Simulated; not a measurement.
# Molecular dynamics of C (part 1 of 3)

The run: molecular dynamics of C (slab, 32 atoms in the cell). Method and program: DFT PBE-D3(BJ), scalar-relativistic, plane waves, PAW, no spin polarisation.

It belongs to a series of runs on one base structure; here: dynamics from the start.

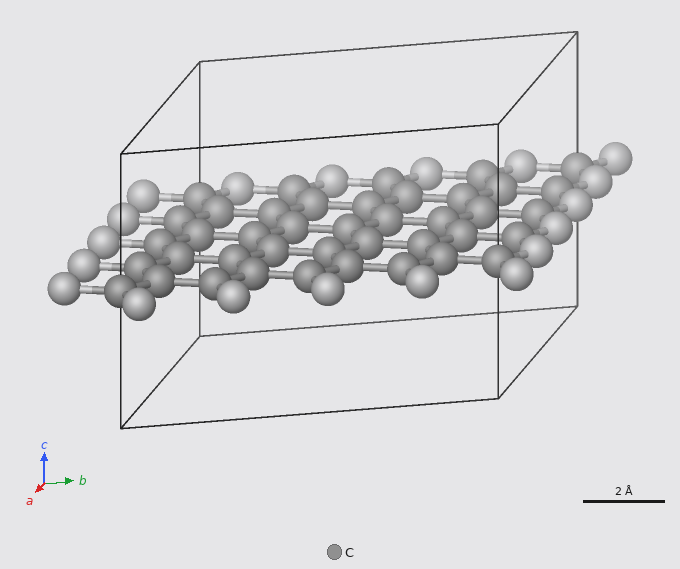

**Figure 1.** The starting structure (ball-and-stick view of the cell of the calculation, with the vacuum cut short, seen slightly off an axis; neighbours outside the cell are drawn fainter). Near neighbours in the crystal (not all of them lie inside the picture): C has 3 C at 1.42 Å.

**Input**
```yaml
crystal:
  lattice:
    - [9.864, 0.0, 0.0]
    - [-4.932, 8.542475, 0.0]
    - [0.0, 0.0, 11.0]
  atoms:
    - { symbol: C, position: [0.0, 0.0, 0.0909091] }
    - { symbol: C, position: [0.16666667, 0.08333333, 0.0909091] }
    - { symbol: C, position: [-1.0e-08, 0.24999999, 0.0909091] }
    - { symbol: C, position: [0.16666666, 0.33333333, 0.0909091] }
    - { symbol: C, position: [-1.0e-08, 0.49999999, 0.0909091] }
    - { symbol: C, position: [0.16666666, 0.58333332, 0.0909091] }
    - { symbol: C, position: [-2.0e-08, 0.74999998, 0.0909091] }
    - { symbol: C, position: [0.16666665, 0.83333331, 0.0909091] }
    - { symbol: C, position: [0.25000001, 0.0, 0.0909091] }
    - { symbol: C, position: [0.41666667, 0.08333333, 0.0909091] }
    - { symbol: C, position: [0.25, 0.24999999, 0.0909091] }
    - { symbol: C, position: [0.41666667, 0.33333333, 0.0909091] }
    - { symbol: C, position: [0.24999999, 0.49999999, 0.0909091] }
    - { symbol: C, position: [0.41666666, 0.58333332, 0.0909091] }
    - { symbol: C, position: [0.24999999, 0.74999998, 0.0909091] }
    - { symbol: C, position: [0.41666666, 0.83333331, 0.0909091] }
    - { symbol: C, position: [0.50000001, 0.0, 0.0909091] }
    - { symbol: C, position: [0.66666668, 0.08333333, 0.0909091] }
    - { symbol: C, position: [0.50000001, 0.24999999, 0.0909091] }
    - { symbol: C, position: [0.66666667, 0.33333333, 0.0909091] }
    - { symbol: C, position: [0.5, 0.49999999, 0.0909091] }
    - { symbol: C, position: [0.66666667, 0.58333332, 0.0909091] }
    - { symbol: C, position: [0.49999999, 0.74999998, 0.0909091] }
    - { symbol: C, position: [0.66666666, 0.83333331, 0.0909091] }
    - { symbol: C, position: [0.75000002, 0.0, 0.0909091] }
    - { symbol: C, position: [0.91666669, 0.08333333, 0.0909091] }
    - { symbol: C, position: [0.75000001, 0.24999999, 0.0909091] }
    - { symbol: C, position: [0.91666668, 0.33333333, 0.0909091] }
    - { symbol: C, position: [0.75000001, 0.49999999, 0.0909091] }
    - { symbol: C, position: [0.91666667, 0.58333332, 0.0909091] }
    - { symbol: C, position: [0.75, 0.74999998, 0.0909091] }
    - { symbol: C, position: [0.91666667, 0.83333331, 0.0909091] }
basis:
  ecutwfc: 420.0
kpoints:
  mp_grid: { grid: [1, 1, 1] }
hamiltonian:
  xc: pbe
  dispersion: d3bj
scf:
  occupations: { method: fermi_dirac, width: 0.02 }
  lower_state_search: "off"
md:
  timestep: 1
  n_steps: 180
  ensemble: nvt_langevin
  temperature: 1200.0
  initial_velocities: maxwell_boltzmann
  seed: 807735
  friction: 0.005
```

Machine: 1 thread of Arm Neoverse V1, 24 GiB of memory available, shared host.

Run as:
```bash
dft run input.yaml --threads 1 --pin off --max-ram 3072MiB --backend cpu --events-out ev --progress --plain --runs-dir out
```

**The program's output**
```
Warning: md: disabling space-group detection — thermal motion breaks the input geometry's symmetry, so no spatial operation reduces the k-mesh or symmetrises the density; time reversal is kept, so that k and −k are solved as one point where they differ and the mesh holds both, and exact exchange and, on two spinor components, a DFT+U term hold to it where the run has them: on two components no moment then forms, and a state that bears one, which a typed moment (crystal.atoms[].spin; refused beside efield: under a hybrid functional) reaches, can lie lower, under hf by electronvolts; crystal.symmetry.detect: false (a key that needs symmetry detection or time reversal refuses this as the deck is read) with time_reversal: false beside it drops time reversal too
Engine: dft, aarch64-unknown-linux-gnu
Pseudopotentials: kind: paw
Pseudopotential: C, paw, valence charge 4, recommended cutoff 420 eV (normal), C.paw
Functional definition: PBE
  parameter kappa = 0.804
  parameter beta = 0.06672455060314922
  exchange = pbe_x(kappa = kappa, mu = beta*pi^2/3)
  correlation = pbe_c(beta = beta)
Crystal: 32 atoms, lattice volume = 926.893 Å³
Basis set: ecut = 420 eV, 18157 PW (Γ), exchange–correlation on 144×144×150 points (8 copies of the dense FFT grid, shifted against one another)
Bands: 96, of which v1, the nominal top of the filled ones, is band 64 counted from 1 (63 counted from 0)
Symmetry: 1 space group operations
k-points: 1
Non-local potential: C, projectors of the file, l = 0: 2, l = 1: 2, l = 2: 1
PAW form: soft (Blöchl's): semilocal exchange-correlation on the pseudo side does not see the compensation charge
PAW one-centre angular grid: C, 110 points (default); XC on 64 Gauss nodes
Initial density: superposition of atomic densities (neutral atoms: chi_scale 0, normalization atom), corrected by the library's trained network
Initial wavefunctions: pseudopotential atomic-orbital guess
Functional: x = pbe(κ = 0.804, μ = 0.2195149727645171), c = pbe(β = 0.06672455060314922)
SCF iter   1: F=—  HF=-8033.540839 eV  |F-HF|=—  |Δ(HF+E_count)|=         —  Δρ=2.82e-3  dr2=5.71e-2  ethr=1.77e-3  ⟨swp⟩=17.0  Hψ=722  notcnv=0  defer=15
preconditioner: auto → Resta (q_TF=auto, 1.961 Å⁻¹)  ε∞=1.9  [insulator: Δε(μ)=4.046 eV  Ē_g=14.376 eV  σ=0.020 eV  W_gap=1.00  n_scr=120 (ndim 8)  ℏωp=13.8 eV  f_vac=0.652  D(μ)=0.00/eV (n_scr^D=0)  ε∞_Penn≈1.9  vacuum switching on, ρ_ref=1.5e-2 e/Å³]
SCF iter   2: F=—  HF=-8033.531268 eV  |F-HF|=—  |Δ(HF+E_count)|=   9.57e-3  Δρ=1.43e-3  dr2=1.28e-2  ethr=4.46e-5  ⟨swp⟩=4.0  Hψ=186  notcnv=0  defer=23
SCF iter   3: F=—  HF=-8033.532379 eV  |F-HF|=—  |Δ(HF+E_count)|=   1.11e-3  Δρ=1.65e-4  dr2=1.41e-4  ethr=1.00e-5  ⟨swp⟩=2.0  Hψ=146  notcnv=0  defer=23
SCF iter   4: F=—  HF=-8033.532576 eV  |F-HF|=—  |Δ(HF+E_count)|=   1.97e-4  Δρ=5.41e-5  dr2=2.96e-5  ethr=1.10e-7  ⟨swp⟩=2.0  Hψ=137  notcnv=0  defer=23
SCF iter   5: F=—  HF=-8033.532487 eV  |F-HF|=—  |Δ(HF+E_count)|=   8.91e-5  Δρ=1.82e-5  dr2=4.24e-6  ethr=2.31e-8  ⟨swp⟩=2.0  Hψ=131  notcnv=0  defer=23
SCF iter   6: F=—  HF=-8033.532485 eV  |F-HF|=—  |Δ(HF+E_count)|=   1.83e-6  Δρ=2.71e-6  dr2=5.47e-8  ethr=3.31e-9  ⟨swp⟩=2.0  Hψ=137  notcnv=0  defer=23
SCF iter   7: F=-8033.532486 eV  HF=-8033.532486 eV  |F-HF|=1.39e-7  |Δ(HF+E_count)|=   9.04e-7  Δρ=1.36e-6  dr2=2.91e-8  ethr=2.50e-11  ⟨swp⟩=5.0  Hψ=321  notcnv=0
SCF 1 converged in 7 iterations: F = -8033.532486 eV  dr2 = 2.91e-8
  greatest PAW one-centre occupation: 0.670 electrons in one spin orbital (limit 2), on the C atom at site 24 (counted from 0), in its partial waves of l = 0
md step     0: t =     0.00 fs  T =  1162.5 K  F+E_penalty+E_count = -8033.53248598 eV  E_kin = 4.808472 eV  (7 SCF iters)
Initial density: handed on by an earlier stage of this run
Initial wavefunctions: those handed on with the density
iter 1 solved again at ethr=4.23e-5 eV; its pass at ethr=3.10e-3 eV (dr2=5.41e-2 eV) is discarded
SCF iter   1: F=—  HF=-8033.378200 eV  |F-HF|=—  |Δ(HF+E_count)|=         —  Δρ=3.01e-3  dr2=5.82e-2  ethr=4.23e-5  ⟨swp⟩=6.0  Hψ=500  notcnv=0  defer=8
preconditioner: auto → Resta (q_TF=auto, 1.961 Å⁻¹)  ε∞=1.9  [insulator: Δε(μ)=3.898 eV  Ē_g=14.254 eV  σ=0.020 eV  W_gap=1.00  n_scr=120 (ndim 8)  ℏωp=13.8 eV  f_vac=0.655  D(μ)=0.00/eV (n_scr^D=0)  ε∞_Penn≈1.9  vacuum switching on, ρ_ref=1.5e-2 e/Å³]
SCF iter   2: F=—  HF=-8033.361504 eV  |F-HF|=—  |Δ(HF+E_count)|=   1.67e-2  Δρ=1.22e-3  dr2=7.21e-3  ethr=4.23e-5  ⟨swp⟩=5.0  Hψ=190  notcnv=0  defer=3
SCF iter   3: F=—  HF=-8033.360079 eV  |F-HF|=—  |Δ(HF+E_count)|=   1.43e-3  Δρ=4.34e-4  dr2=1.07e-3  ethr=5.63e-6  ⟨swp⟩=2.0  Hψ=159  notcnv=0  defer=4
SCF iter   4: F=—  HF=-8033.359945 eV  |F-HF|=—  |Δ(HF+E_count)|=   1.34e-4  Δρ=1.02e-4  dr2=5.97e-5  ethr=8.39e-7  ⟨swp⟩=2.0  Hψ=118  notcnv=0  defer=4
SCF iter   5: F=—  HF=-8033.360119 eV  |F-HF|=—  |Δ(HF+E_count)|=   1.74e-4  Δρ=3.77e-5  dr2=1.43e-5  ethr=4.67e-8  ⟨swp⟩=2.0  Hψ=136  notcnv=0  defer=4
SCF iter   6: F=—  HF=-8033.359829 eV  |F-HF|=—  |Δ(HF+E_count)|=   2.89e-4  Δρ=7.84e-6  dr2=3.76e-7  ethr=1.12e-8  ⟨swp⟩=2.0  Hψ=118  notcnv=0  defer=4
SCF iter   7: F=—  HF=-8033.359830 eV  |F-HF|=—  |Δ(HF+E_count)|=   9.36e-8  Δρ=2.72e-6  dr2=5.87e-8  ethr=2.93e-10  ⟨swp⟩=2.0  Hψ=137  notcnv=0  defer=4
SCF iter   8: F=-8033.359830 eV  HF=-8033.359830 eV  |F-HF|=1.27e-9  |Δ(HF+E_count)|=   3.78e-9  Δρ=6.92e-7  dr2=2.35e-9  ethr=2.50e-11  ⟨swp⟩=4.0  Hψ=285  notcnv=0
SCF 2 converged in 8 iterations: F = -8033.359830 eV  dr2 = 2.35e-9
  greatest PAW one-centre occupation: 0.675 electrons in one spin orbital (limit 2), on the C atom at site 17 (counted from 0), in its partial waves of l = 0
md step     1: t =     1.00 fs  T =  1137.9 K  F+E_penalty+E_count = -8033.35982957 eV  E_kin = 4.706546 eV  (8 SCF iters)
[... from here on the SCF iterations and repeated set-up lines of each step are left out, up to the last step ...]
SCF 3 converged in 8 iterations: F = -8032.873594 eV  dr2 = 2.89e-9
md step     2: t =     2.00 fs  T =  1038.3 K  F+E_penalty+E_count = -8032.87359372 eV  E_kin = 4.294834 eV  (8 SCF iters)
md step     3: t =     3.00 fs  T =   870.9 K  F+E_penalty+E_count = -8032.17707658 eV  E_kin = 3.602359 eV  (8 SCF iters)
md step     4: t =     4.00 fs  T =   683.0 K  F+E_penalty+E_count = -8031.42529120 eV  E_kin = 2.825249 eV  (7 SCF iters)
md step     5: t =     5.00 fs  T =   541.6 K  F+E_penalty+E_count = -8030.75896132 eV  E_kin = 2.240177 eV  (6 SCF iters)
md step     6: t =     6.00 fs  T =   426.4 K  F+E_penalty+E_count = -8030.29492488 eV  E_kin = 1.763913 eV  (6 SCF iters)
md step     7: t =     7.00 fs  T =   397.3 K  F+E_penalty+E_count = -8030.08207342 eV  E_kin = 1.643245 eV  (6 SCF iters)
md step     8: t =     8.00 fs  T =   414.7 K  F+E_penalty+E_count = -8030.08803719 eV  E_kin = 1.715432 eV  (6 SCF iters)
md step     9: t =     9.00 fs  T =   464.6 K  F+E_penalty+E_count = -8030.22969852 eV  E_kin = 1.921603 eV  (6 SCF iters)
md step    10: t =    10.00 fs  T =   510.7 K  F+E_penalty+E_count = -8030.40344398 eV  E_kin = 2.112528 eV  (8 SCF iters)
md step    11: t =    11.00 fs  T =   551.3 K  F+E_penalty+E_count = -8030.53692263 eV  E_kin = 2.280202 eV  (6 SCF iters)
md step    12: t =    12.00 fs  T =   565.0 K  F+E_penalty+E_count = -8030.58324683 eV  E_kin = 2.337122 eV  (6 SCF iters)
md step    13: t =    13.00 fs  T =   536.6 K  F+E_penalty+E_count = -8030.55120432 eV  E_kin = 2.219622 eV  (6 SCF iters)
md step    14: t =    14.00 fs  T =   540.2 K  F+E_penalty+E_count = -8030.48288212 eV  E_kin = 2.234598 eV  (6 SCF iters)
md step    15: t =    15.00 fs  T =   514.4 K  F+E_penalty+E_count = -8030.42655875 eV  E_kin = 2.127925 eV  (6 SCF iters)
md step    16: t =    16.00 fs  T =   523.6 K  F+E_penalty+E_count = -8030.42313396 eV  E_kin = 2.165671 eV  (6 SCF iters)
md step    17: t =    17.00 fs  T =   550.3 K  F+E_penalty+E_count = -8030.48662974 eV  E_kin = 2.276166 eV  (5 SCF iters)
md step    18: t =    18.00 fs  T =   614.7 K  F+E_penalty+E_count = -8030.62572368 eV  E_kin = 2.542462 eV  (6 SCF iters)
md step    19: t =    19.00 fs  T =   648.2 K  F+E_penalty+E_count = -8030.81391615 eV  E_kin = 2.681214 eV  (6 SCF iters)
md step    20: t =    20.00 fs  T =   689.3 K  F+E_penalty+E_count = -8031.02117029 eV  E_kin = 2.851343 eV  (8 SCF iters)
md step    21: t =    21.00 fs  T =   729.4 K  F+E_penalty+E_count = -8031.21619598 eV  E_kin = 3.017080 eV  (6 SCF iters)
md step    22: t =    22.00 fs  T =   758.3 K  F+E_penalty+E_count = -8031.34309164 eV  E_kin = 3.136564 eV  (5 SCF iters)
md step    23: t =    23.00 fs  T =   793.9 K  F+E_penalty+E_count = -8031.34751855 eV  E_kin = 3.283910 eV  (6 SCF iters)
md step    24: t =    24.00 fs  T =   786.4 K  F+E_penalty+E_count = -8031.19971092 eV  E_kin = 3.252829 eV  (6 SCF iters)
md step    25: t =    25.00 fs  T =   691.3 K  F+E_penalty+E_count = -8030.93218525 eV  E_kin = 2.859564 eV  (6 SCF iters)
md step    26: t =    26.00 fs  T =   637.7 K  F+E_penalty+E_count = -8030.62282673 eV  E_kin = 2.637579 eV  (6 SCF iters)
md step    27: t =    27.00 fs  T =   593.4 K  F+E_penalty+E_count = -8030.33222831 eV  E_kin = 2.454593 eV  (6 SCF iters)
md step    28: t =    28.00 fs  T =   549.9 K  F+E_penalty+E_count = -8030.11022634 eV  E_kin = 2.274539 eV  (6 SCF iters)
md step    29: t =    29.00 fs  T =   523.7 K  F+E_penalty+E_count = -8030.01058937 eV  E_kin = 2.166196 eV  (6 SCF iters)
md step    30: t =    30.00 fs  T =   513.8 K  F+E_penalty+E_count = -8030.04734717 eV  E_kin = 2.125157 eV  (7 SCF iters)
md step    31: t =    31.00 fs  T =   570.6 K  F+E_penalty+E_count = -8030.19946497 eV  E_kin = 2.360221 eV  (6 SCF iters)
md step    32: t =    32.00 fs  T =   613.6 K  F+E_penalty+E_count = -8030.40422160 eV  E_kin = 2.537863 eV  (6 SCF iters)
md step    33: t =    33.00 fs  T =   642.1 K  F+E_penalty+E_count = -8030.59364865 eV  E_kin = 2.655999 eV  (6 SCF iters)
md step    34: t =    34.00 fs  T =   723.4 K  F+E_penalty+E_count = -8030.77433096 eV  E_kin = 2.992407 eV  (6 SCF iters)
md step    35: t =    35.00 fs  T =   754.3 K  F+E_penalty+E_count = -8030.92025935 eV  E_kin = 3.120157 eV  (5 SCF iters)
md step    36: t =    36.00 fs  T =   809.3 K  F+E_penalty+E_count = -8031.01034840 eV  E_kin = 3.347407 eV  (6 SCF iters)
md step    37: t =    37.00 fs  T =   846.5 K  F+E_penalty+E_count = -8031.07021835 eV  E_kin = 3.501588 eV  (6 SCF iters)
md step    38: t =    38.00 fs  T =   830.9 K  F+E_penalty+E_count = -8031.10267051 eV  E_kin = 3.436931 eV  (6 SCF iters)
md step    39: t =    39.00 fs  T =   841.0 K  F+E_penalty+E_count = -8031.09718656 eV  E_kin = 3.478557 eV  (6 SCF iters)
md step    40: t =    40.00 fs  T =   864.7 K  F+E_penalty+E_count = -8031.03650108 eV  E_kin = 3.576626 eV  (8 SCF iters)
md step    41: t =    41.00 fs  T =   820.5 K  F+E_penalty+E_count = -8030.92166615 eV  E_kin = 3.393898 eV  (6 SCF iters)
md step    42: t =    42.00 fs  T =   735.2 K  F+E_penalty+E_count = -8030.78135666 eV  E_kin = 3.041000 eV  (6 SCF iters)
md step    43: t =    43.00 fs  T =   669.5 K  F+E_penalty+E_count = -8030.66313645 eV  E_kin = 2.769093 eV  (6 SCF iters)
md step    44: t =    44.00 fs  T =   673.5 K  F+E_penalty+E_count = -8030.60949752 eV  E_kin = 2.785820 eV  (6 SCF iters)
md step    45: t =    45.00 fs  T =   676.7 K  F+E_penalty+E_count = -8030.62084734 eV  E_kin = 2.799180 eV  (6 SCF iters)
md step    46: t =    46.00 fs  T =   703.5 K  F+E_penalty+E_count = -8030.68327629 eV  E_kin = 2.909782 eV  (6 SCF iters)
md step    47: t =    47.00 fs  T =   749.8 K  F+E_penalty+E_count = -8030.75719646 eV  E_kin = 3.101401 eV  (6 SCF iters)
md step    48: t =    48.00 fs  T =   766.9 K  F+E_penalty+E_count = -8030.76744460 eV  E_kin = 3.172258 eV  (6 SCF iters)
md step    49: t =    49.00 fs  T =   764.5 K  F+E_penalty+E_count = -8030.67299963 eV  E_kin = 3.162249 eV  (6 SCF iters)
md step    50: t =    50.00 fs  T =   710.1 K  F+E_penalty+E_count = -8030.49100882 eV  E_kin = 2.937254 eV  (8 SCF iters)
md step    51: t =    51.00 fs  T =   648.2 K  F+E_penalty+E_count = -8030.26147544 eV  E_kin = 2.681308 eV  (6 SCF iters)
md step    52: t =    52.00 fs  T =   609.3 K  F+E_penalty+E_count = -8030.04737512 eV  E_kin = 2.520194 eV  (6 SCF iters)
md step    53: t =    53.00 fs  T =   571.2 K  F+E_penalty+E_count = -8029.88698779 eV  E_kin = 2.362727 eV  (6 SCF iters)
md step    54: t =    54.00 fs  T =   552.9 K  F+E_penalty+E_count = -8029.81025569 eV  E_kin = 2.287042 eV  (6 SCF iters)
md step    55: t =    55.00 fs  T =   568.1 K  F+E_penalty+E_count = -8029.84474722 eV  E_kin = 2.349717 eV  (6 SCF iters)
md step    56: t =    56.00 fs  T =   598.7 K  F+E_penalty+E_count = -8029.98374854 eV  E_kin = 2.476462 eV  (6 SCF iters)
md step    57: t =    57.00 fs  T =   641.5 K  F+E_penalty+E_count = -8030.20026597 eV  E_kin = 2.653390 eV  (6 SCF iters)
md step    58: t =    58.00 fs  T =   723.1 K  F+E_penalty+E_count = -8030.47409228 eV  E_kin = 2.990996 eV  (6 SCF iters)
md step    59: t =    59.00 fs  T =   813.1 K  F+E_penalty+E_count = -8030.76385406 eV  E_kin = 3.363419 eV  (5 SCF iters)
md step    60: t =    60.00 fs  T =   854.9 K  F+E_penalty+E_count = -8031.00562498 eV  E_kin = 3.536190 eV  (8 SCF iters)
automatic band count: iteration 1 solves 74 bands in place of 96: the levels show a gap, and the empty bands left out lie too high to hol
[...]
md step   180: t =   180.00 fs  T =   834.4 K  F+E_penalty+E_count = -8030.21762262 eV  E_kin = 3.451517 eV  (8 SCF iters)
```

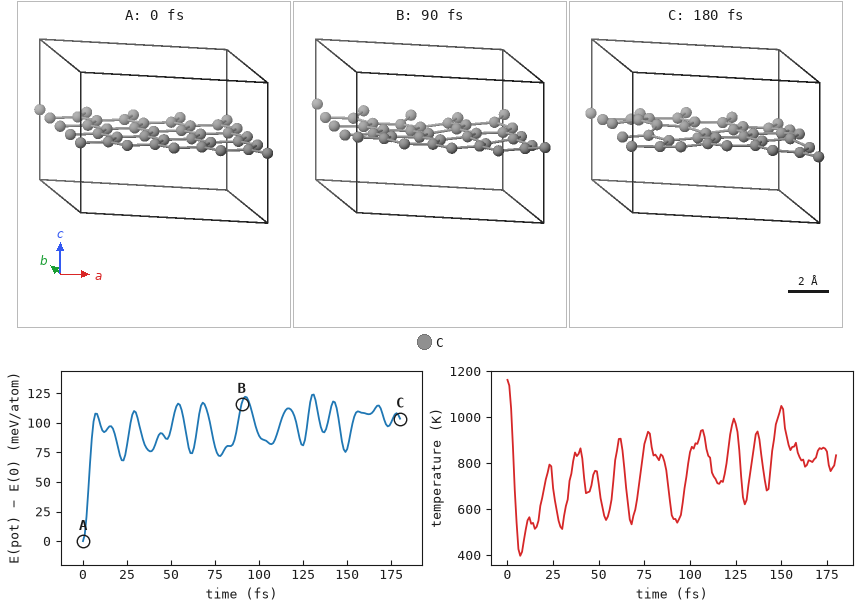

**Figure 2.** Frames of the molecular dynamics (ball-and-stick, simulation cell, with the vacuum cut short, seen slightly off an axis) above the curves, on which the letters mark them. The trajectory kept here has 181 frames over 180 fs. The temperature starts at 1162 K, ranges from 397 to 1162 K and averages 815 K over the second half. The potential energy ends 103.6 meV/atom above its first value. With the common drift removed, the root-mean-square displacement is 0.14 Å, and C6 has moved furthest (0.27 Å).

```
SCF converged after 8 iterations
Free energy (F): -8030.217623 eV
Harris-Foulkes:  -8030.217623 eV  (|F-HF|=1.74e-9)
Internal energy: -8030.217623 eV  (E = F + TS)
E sigma→0 (E₀):  -8030.217623 eV
Fermi energy:    -1.147921 eV
--- Per-component energies (eV) ---
  E_band       = -1270.748787
  E_kinetic    = 2904.381836
  E_local      = -26185.261618  (includes V_loc(G=0)·N_el)
  E_nonlocal   = 872.421598
  E_hartree    = 11626.464085
  E_xc         = -1532.944075
  E_vxc        = -1897.522950  (∫ρ·V_xc dr)
  E_paw        = -3178.978579  (= ΣΔE_a)
  E_vpaw       = -217.696297  (= ΣTr[D̂ρ^β])
  E_aug_tail   = 0.000250  (compensation charges beyond the density's cutoff)
  E_ewald      = 7466.539944
  E_disp       = -2.841063  (pairwise vdW)
  E_smearing   = -0.000000  (= −TS)
  E_closure    = 0.000000  (closes the sum)
  Σ components = -8030.217623   (vs F -8030.217623, Δ=0.00e0)
```

The PBE-D3(BJ) dynamics run behind this (32 atoms in its input) took 18 min of wall time on one thread of Arm Neoverse V1. The machine was shared, so the time is rough. The program was a development build.
